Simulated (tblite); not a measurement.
SiNH3ClF: energy and gradient calculation

System: SiNH3ClF, multiplicity 3.
Method: IPEA1-xTB, U-SCC (tblite 0.8.0).

The geometry is that of the parent species in another charge or spin state. The geometry comes from this level: PBE0-D4/def2-TZVP.

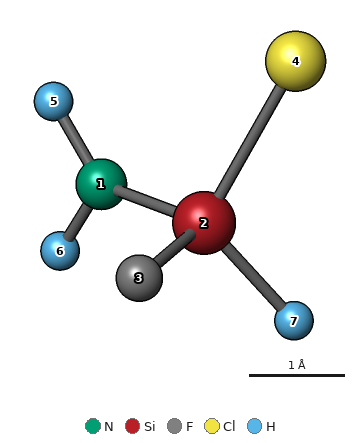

**Figure 1.** The structure as given in the input (ball-and-stick view, seen at a tilt; atoms are numbered from 1 in the order of the input). Bond lengths as drawn: Cl–Si 2.04 Å, F–Si 1.59 Å, H–N 1.01 Å, H–Si 1.47 Å and N–Si 1.69 Å.

## The input (run.py)
```python
# IPEA1-xTB energy and gradient
import json
import numpy as np
from tblite.interface import Calculator
from tblite.interface import symbols_to_numbers

geometry = """
N     -0.717200    -0.734700    -0.309900
Si     0.501500     0.342900     0.130400
F      0.745100     0.460300     1.700700
Cl    -0.054300     2.205200    -0.486900
H     -1.691000    -0.482900    -0.285700
H     -0.573900    -1.730700    -0.293500
H      1.789800    -0.060200    -0.455100
"""
lines = [l.split() for l in geometry.strip().splitlines()]
symbols = [l[0] for l in lines]
numbers = np.array(symbols_to_numbers(symbols))
positions = np.array([l[1:4] for l in lines], float) / 0.5291772

tb = Calculator("IPEA1-xTB", numbers, positions, charge=0, uhf=2)
tb.set("accuracy", 0.1)
tb.add("spin-polarization", 1.0)
result = tb.singlepoint()

print(f"Total energy: {result.get('energy') * 27.211386:.8f} eV")
eps = np.atleast_2d(result.get("orbital-energies")) * 27.211386
occ = np.atleast_2d(result.get("orbital-occupations"))
filled = occ.sum(axis=0) if eps.shape[0] == 1 else occ[0]
homo = np.nonzero(filled > 0.5)[0].max()
print("  MO   occupation   energy/eV")
for i in range(max(0, homo - 4), min(eps.shape[1], homo + 5)):
    print(f"{i + 1:4d} {filled[i]:10.4f} {eps[0, i]:12.4f}")
mu = result.get("dipole") * 2.541746
print(f"|mu|: {np.linalg.norm(mu):.4f} D, components " + " ".join(f"{c:.4f}" for c in mu))
q = result.get("charges")
g = result.get("gradient")
print("atom     charge      dE/dx        dE/dy        dE/dz   (Eh/bohr)")
for i, s in enumerate(symbols):
    print(f"{s:<2}{i + 1:<3} {q[i]:9.4f} {g[i, 0]:12.7f} {g[i, 1]:12.7f} {g[i, 2]:12.7f}")
print(f"gradient norm {np.linalg.norm(g):.6f} Eh/bohr")
out = {k: np.asarray(result.get(k)).tolist() for k in ("energy", "gradient", "charges", "dipole", "orbital-energies", "orbital-occupations")}
out.update(symbols=symbols, positions=(positions * 0.529177210903).tolist())
json.dump(out, open("results.json", "w"))
```

Launched with:
```bash
python run.py
```

## Log
```
------------------------------------------------------------
  cycle        total energy    energy error   density error
------------------------------------------------------------
      1     -16.64765980170  -1.6763144E+01   4.4067280E-01
      2     -16.64633433001   1.3254717E-03   3.5080285E-01
      3     -16.85779777917  -2.1146345E-01   2.4367599E-01
      4     -17.06632569012  -2.0852791E-01   1.6924902E-01
      5     -17.12382014951  -5.7494459E-02   1.3254497E-01
      6     -17.12776237114  -3.9422216E-03   1.1679268E-01
      7     -17.15035451118  -2.2592140E-02   5.0723691E-02
      8     -17.15621272966  -5.8582185E-03   1.8248349E-02
      9     -17.15705909160  -8.4636194E-04   7.8032007E-03
     10     -17.15714399323  -8.4901632E-05   5.0276176E-03
     11     -17.15717691100  -3.2917771E-05   1.3504098E-03
     12     -17.15716893156   7.9794363E-06   2.1356209E-03
     13     -17.15718098372  -1.2052157E-05   3.8928287E-04
     14     -17.15718139154  -4.0781661E-07   4.4676776E-05
     15     -17.15718139157  -3.1452174E-11   4.6238493E-05
     16     -17.15718139247  -8.9703178E-10   2.9669993E-05
     17     -17.15718139431  -1.8417019E-09   1.3546994E-05
     18     -17.15718139465  -3.4225422E-10   8.1066560E-07
------------------------------------------------------------

 total:                                   0.011 sec
Total energy: -466.87068560 eV
  MO   occupation   energy/eV
  10     1.0000     -13.9003
  11     1.0000     -13.5953
  12     1.0000     -13.4036
  13     1.0000     -13.2829
  14     1.0000      -6.0541
  15     0.0000      -4.6163
  16     0.0000      -3.7144
  17     0.0000      -3.3229
  18     0.0000      -1.7930
|mu|: 1.8906 D, components 0.0775 -1.8686 -0.2767
atom     charge      dE/dx        dE/dy        dE/dz   (Eh/bohr)
N 1     -0.2081    0.0169554    0.0212560   -0.0079170
Si2      0.3971   -0.0455180   -0.0639743    0.0043258
F 3     -0.1640   -0.0033921    0.0045789    0.0136796
Cl4     -0.0923   -0.0163716    0.0267042   -0.0083627
H 5      0.0667    0.0152472    0.0081947    0.0064884
H 6      0.0591    0.0096367    0.0159741    0.0083181
H 7     -0.0584    0.0234424   -0.0127336   -0.0165322
gradient norm 0.100000 Eh/bohr
```

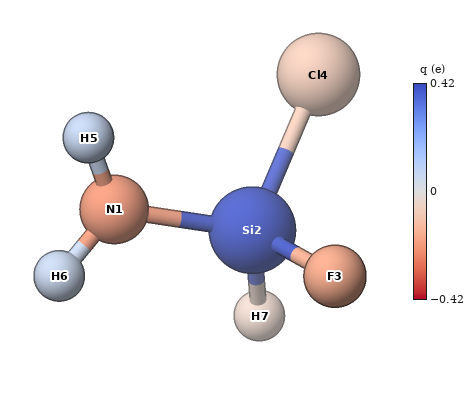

**Figure 2.** Mulliken charges, as the colour of each atom (ball-and-stick view, seen at a tilt; atoms are numbered from 1 in the order of the input). By element: N −0.21, Si +0.40, F −0.16, Cl −0.09 and H −0.06 to +0.07 e.

## Key numbers

| quantity | value |
| --- | --- |
| outcome | converged |
| total energy | −17.157181 hartree |
| basis functions | 34 |
| largest force | 4.044 eV/Å |
| dipole moment | 1.89 D |
| hardware | 1 thread of Intel Xeon @ 2.70GHz, 189 GiB of memory available, shared host |
| peak memory | 0.067 GiB |

Time and hardware: the tblite run behind this (7 atoms in its input) needed 0.17 s on one thread of Intel Xeon at 2.7 GHz. The machine was shared, so the time is rough.
